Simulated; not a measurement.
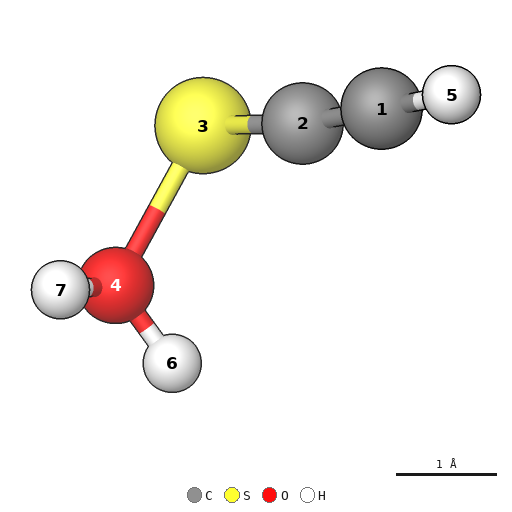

Charge +1, singlet. The geometry was computed by an optimisation with PBE0-D4/def2-TZVP. No frequency run is at hand to confirm it as a minimum.

List the bonds and their lengths.

```csv
bond,length (Å)
C1–C2,1.214
C1–H5,1.071
C2–S3,1.627
S3–O4,1.854
O4–H6,0.974
O4–H7,0.974
```

Timing: the PBE0-D4/def2-TZVP run behind this (7 atoms in its input) took 44 s (wall time) on 2 threads of Intel Xeon Platinum 8175M. The host was shared, so the time is rough. The program was a development build.
